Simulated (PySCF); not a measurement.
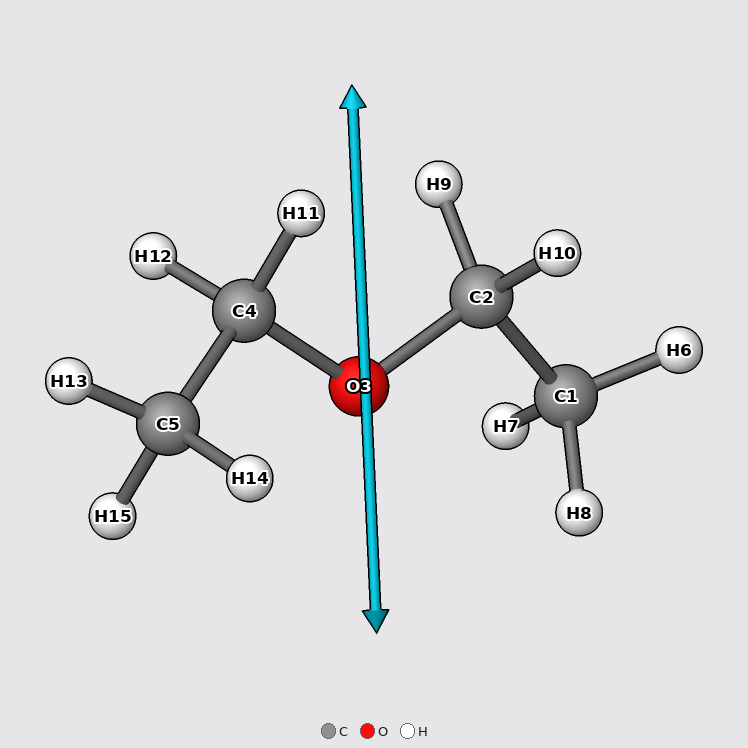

The double arrow shows the direction of the transition dipole to excited singlet state 4 (its length means nothing). Geometry: a frame of a GFN2-xTB molecular-dynamics simulation, not a minimum. Properties computed with TDDFT PBE0/def2-SVPD, vertical, gas phase, core orbitals frozen in the response (PySCF 2.14.0).

### Give its energy, strength and character.

8.02 eV (155 nm), oscillator strength 0.041, mainly HOMO → LUMO+3 (weight 0.96); transition dipole 1.16 D.

Time and hardware: the TDDFT PBE0/def2-SVPD run behind this (15 atoms in its input) took 41 s (wall time) on one thread (processor not recorded).
